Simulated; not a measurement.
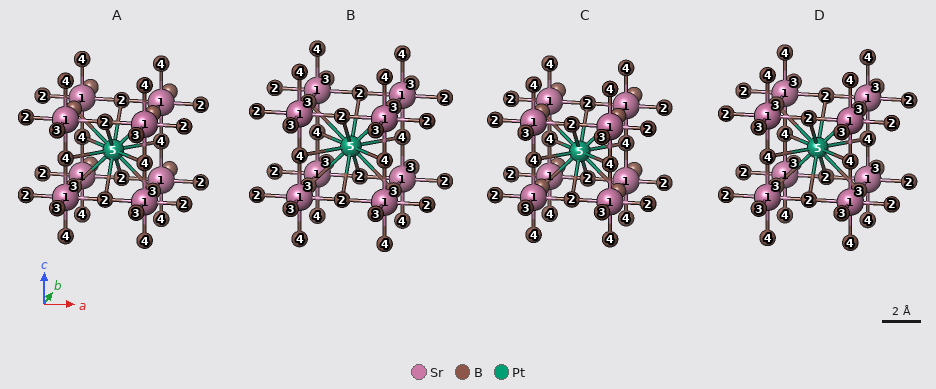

4 geometries from one relaxation of solid SrB3Pt (a generated structure, set up in Pm-3m) (coarse preliminary run), in shuffled order. The picture is a ball-and-stick view of the cell of the calculation, seen slightly off an axis.

These are results of DFT PBE, scalar-relativistic, plane waves, PAW, not measurements. (plane-wave cutoff 420 eV; k-point mesh 4 × 4 × 4; occupations gaussian; smearing width 0.1 eV; no spin polarisation; cell and atoms relaxed; force threshold 0.04 eV/Å; at most 70 steps)

Q: Put them in the order of the run, from the start to the converged end.

A: C, A, D, B. They are steps 0, 1, 2, 7, at +166 meV per atom, +77.8 meV per atom, +15.9 meV per atom relative to the last. No atom moves by more than 0.005 Å relative to the cell. The volume changes by +37.4 %, with a = b = c 4.139 → 4.601 Å (+11.2 %). Some distances before and after: B2–Pt5 2.927 → 3.253 Å, Sr1–B2 2.069 → 2.300 Å. The space group stays Pm-3m (No. 221). The energy falls by 166 meV per atom in 5 accepted moves (7 points after the start). All forces vanish by symmetry, so only the cell relaxes. The pressure goes from 11.96 to 0.09 GPa. The SCF was repeated twice at an unchanged geometry on a basis and grid sized afresh for the cell, which shifted the energy by 7.4 meV per atom at most.

Limits of the set-up: the k-point mesh may be coarse for a cell with partly filled bands.

Time and hardware: the PBE cell relaxation behind this (5 atoms in its input) took 10 s of wall time on one thread of Intel Xeon Platinum 8375C (Ice Lake), with a peak memory of 0.41 GiB. Launch command: `dft run input.yaml --threads 1 --pin off --max-ram 2048MiB --backend cpu --events-out ev --progress --plain --runs-dir out`. The host was shared, and the program was a development build.
